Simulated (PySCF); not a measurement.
# One shape, several levels: BeH2 (SMILES [H][Be][H])

Aim: a comparison of 6 runs (M06-2X/def2-SVP, UPBE0/def2-SVP, r2SCAN/def2-SVP, UMP2/def2-SVP, CCSDTQ/def2-SVP, UCCSD(T)/def2-SVP) of BeH2. 

The results are computed with PySCF 2.14.0.

2 further runs of the same task are left out: 2 set aside as unsound or not needed.

## 1. The molecule

The species is BeH2 (3 atoms), meant as a singlet with charge 0. As SMILES, `[H][Be][H]`. The Be1–H2 distance was set to 1.919 Å, away from the relaxed value. At this shape a bond of the SMILES string is far longer than usual.

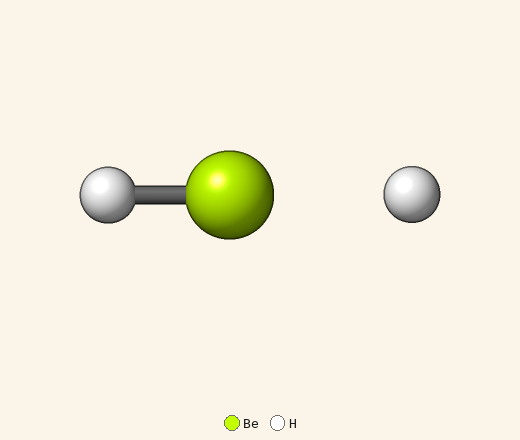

The structure, seen from a chosen angle (beryllium green, hydrogen white).

## 2. A single-point energy at M06-2X/def2-SVP (run 1)

Input file run.py:

```python
from pyscf import gto, dft

system = gto.M(
    atom='''
Be     0.014797     0.020154    -1.208692
H     -0.034355    -0.043029     2.417186
H      0.052345     0.064997    -3.625784
''',
    spin=0,
    charge=0,
    max_memory=1860,
    verbose=3,
    unit='bohr',
    basis='def2-svp',
)

mf = dft.RKS(system, xc='m06-2x')
mf.grids.level = 5
mf.conv_tol = 1e-10
mf.kernel()
if not mf.converged:
    mf = mf.newton().run(mf.mo_coeff, mf.mo_occ)

e_tot = mf.e_tot
print('E = %.10f Eh' % e_tot)
```

Started as:

```
$ OMP_NUM_THREADS=1 python run.py
```

Output:

```text
converged SCF energy = -15.8305436349511
E = -15.8305436350 Eh
```

It took 1.8 s on 1 thread of Arm Neoverse V1, shared host; peak memory 0.18 GiB.

## 3. A single-point energy at UPBE0/def2-SVP (run 2)

Input file job.py:

```python
from pyscf import gto, dft

mol = gto.M(
    atom=[
    ('Be', (0.007830, 0.010665, -0.639612)),
    ('H', (-0.018180, -0.022770, 1.279120)),
    ('H', (0.027700, 0.034395, -1.918682)),
],
    verbose=4,
    spin=0,
    max_memory=1860,
    charge=0,
    basis='def2-svp',
)

ks = dft.UKS(mol, xc='pbe0')
ks.conv_tol = 1e-10
ks.grids.level = 5
ks.kernel()
if not ks.converged:
    ks = ks.newton().run(ks.mo_coeff, ks.mo_occ)
for _ in range(3):
    mo, _, stable, _ = ks.stability(return_status=True)
    if stable:
        break
    ks.kernel(ks.make_rdm1(mo, ks.mo_occ))

e_tot = ks.e_tot
print('E = %.10f Eh' % e_tot)
```

Started as:

```
$ OMP_NUM_THREADS=1 python job.py
```

Output:

```text
PySCF version 2.14.0

[... 88 lines left out ...]
converged SCF energy = -15.8075651400723  <S^2> = 1.095124e-12  2S+1 = 1
[... 2 lines left out ...]
E = -15.8075651401 Eh
```

Wall time 4.8 s (1 thread of Arm Neoverse V1, shared host); peak memory 0.27 GiB.

Runs 3 to 4 aren't shown in full; the table further down has their settings and results.

## 4. A single-point energy at CCSDTQ/def2-SVP (run 5)

Input file mol.xyz:

```xyz
3

Be     0.007830     0.010665    -0.639612
H     -0.018180    -0.022770     1.279120
H      0.027700     0.034395    -1.918682
```

Input file run.py:

```python
from pyscf import gto, cc

mol = gto.M(
    atom='mol.xyz',
    max_memory=1860,
    basis='def2-svp',
    charge=0,
    verbose=4,
)

mf = mol.RHF()
mf.conv_tol = 1e-10
mf.kernel()
if not mf.converged:
    mf = mf.newton().run(mf.mo_coeff, mf.mo_occ)

mycc = cc.CCSDTQ(mf)
mycc.kernel()
energy = mycc.e_tot
print('E(%s) = %.9f' % ('CCSDTQ', energy))
```

Started as:

```
$ OMP_NUM_THREADS=1 python run.py
```

Output:

```text
PySCF version 2.14.0

[... 51 lines left out ...]
converged SCF energy = -15.7016160760399
[... 15 lines left out ...]
WARN: A large `blksize` is being used, which may cause large memory consumption
[... 4 lines left out ...]
Init t2, MP2 energy = -15.746750985872  E_corr(MP2) -0.045134909832
[... 12 lines left out ...]
RCCSDTQ converged
[... 3 lines left out ...]
E(CCSDTQ) = -15.764771487
```

Run time: 100 s. Hardware: 1 thread of Arm Neoverse V1, shared host; peak memory 0.45 GiB.

## 5. The energy at UCCSD(T)/def2-SVP (run 6)

Input file start.xyz:

```xyz
3
BeH2
Be     0.007830     0.010665    -0.639612
H     -0.018180    -0.022770     1.279120
H      0.027700     0.034395    -1.918682
```

Input file run.py:

```python
from pyscf import gto, scf, cc

mol = gto.M(
    atom='start.xyz',
    basis='def2-svp',
    verbose=3,
    spin=0,
    max_memory=1860,
)

mf = scf.UHF(mol)
mf.conv_tol = 1e-10
mf.kernel()
if not mf.converged:
    mf = mf.newton().run(mf.mo_coeff, mf.mo_occ)
for _ in range(3):
    mo, _, stable, _ = mf.stability(return_status=True)
    if stable:
        break
    mf.kernel(mf.make_rdm1(mo, mf.mo_occ))

mycc = cc.CCSD(mf)
mycc.kernel()
e_t = mycc.ccsd_t()
e_final = mycc.e_tot + e_t
print('E(%s) = %.9f' % ('CCSD(T)', e_final))
```

Started as:

```
$ OMP_NUM_THREADS=1 python run.py
```

Output:

```text
converged SCF energy = -15.7016160760398  <S^2> = 3.0424552e-12  2S+1 = 1
<class 'pyscf.scf.uhf.UHF'> wavefunction is stable in the internal stability analysis
E(UCCSD) = -15.76406621912204  E_corr = -0.06245014308225062
UCCSD(T) correction = -0.000441704877254935
E(CCSD(T)) = -15.764507924
```

Run time: 1 s. Hardware: 1 thread of Arm Neoverse V1, shared host; peak memory 0.12 GiB.

## 6. All runs side by side

| run | level | follow instability | integration grid | energy (Eh) | dipole moment (D) of the reference | HOMO energy (eV) | LUMO energy (eV) | wall time |
| --- | --- | --- | --- | --- | --- | --- | --- | --- |
| 1 | M06-2X/def2-SVP | – | 5 | -15.830544 | 1.11 | -8.74 | -0.42 | 1.8 s |
| 2 | UPBE0/def2-SVP | yes | 5 | -15.807565 | 1.09 | -7.73 | -1.12 | 4.8 s |
| 3 | r2SCAN/def2-SVP | – | 5 | -15.824818 | 1.13 | -6.81 | -1.47 | 2 s |
| 4 | UMP2/def2-SVP | yes | – | -15.746751 | 1.31 | -10.45 | 1.55 | 0.81 s |
| 5 | CCSDTQ/def2-SVP | – | – | -15.764771 | 1.31 | -10.45 | 1.55 | 100 s |
| 6 | UCCSD(T)/def2-SVP | yes | – | -15.764508 | 1.31 | -10.45 | 1.55 | 1 s |

## 7. Outcome

| quantity | value |
| --- | --- |
| run 6: total energy | -15.76451 Eh |
| run 6: dipole moment (Hartree–Fock density) | 1.31 D |
| run 6: HOMO energy (Hartree–Fock orbitals) | -10.45 eV |
| run 6: LUMO energy (Hartree–Fock orbitals) | 1.55 eV |
| run 6: HOMO–LUMO gap (Hartree–Fock orbitals) | 12.00 eV |
| run 6: correlation energy | -62.9 mEh |
| run 6: (T) correction | -0.44 mEh |
| run 6: T1 diagnostic | 0.011 |

**Reading.** Over runs 1, 2, 3 the dipole moment (its size) runs from 1.09 D (UPBE0/def2-SVP) to 1.13 D (r2SCAN/def2-SVP). Over runs 1, 2, 3 the HOMO–LUMO gap runs from 5.34 eV (r2SCAN/def2-SVP) to 8.33 eV (M06-2X/def2-SVP). Totals of different functionals can't be ranked against each other. All runs together took 1.8 min, the longest 100 s.
